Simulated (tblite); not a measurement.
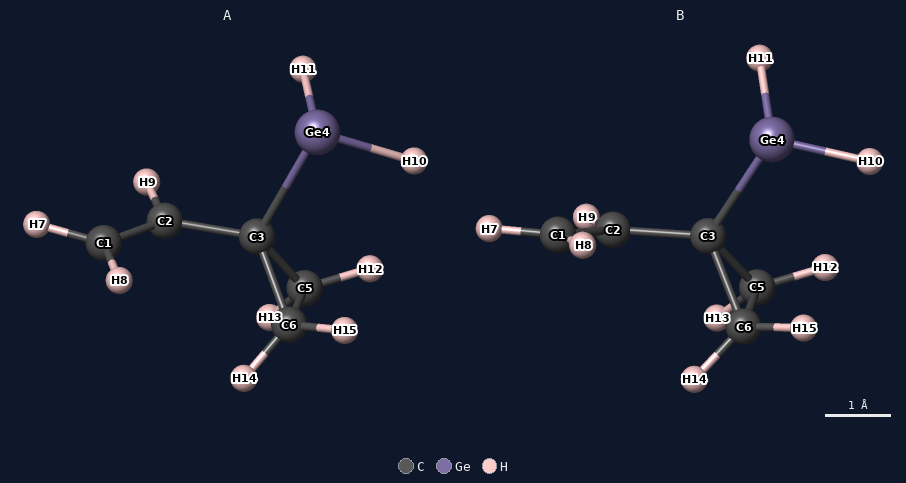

Two geometries of C5H9Ge (charge −1), drawn at one scale. One is the start of a relaxation, the other its converged end. A ball-and-stick model, seen from a free direction.

Level of theory: tblite, GFN2-xTB geometry optimisation, gas phase. 

> Which one is relaxed?

Structure A is the relaxed one. The energy falls by 133.5 kJ/mol in 82 geometry steps. The largest move after the best rigid fit is that of H9, 0.62 Å. By element the largest moves are H 0.62 Å, Ge 0.23 Å, C 0.18 Å. Among the contacts that change: Ge4–H10 1.548 → 1.684 Å, C3–Ge4 1.958 → 2.085 Å, Ge4–H11 1.557 → 1.672 Å, C3–C5 1.528 → 1.490 Å. Bond angles that change, for instance: H10–Ge4–H11 109.0° → 87.9°, C3–Ge4–H10 110.1° → 91.2°, C3–Ge4–H11 108.4° → 91.5°. Among other motions, torsion angles change about C2–C3 by about 20°. The run took 0.36 s on 1 thread of Arm Neoverse V2, with other jobs on the host.
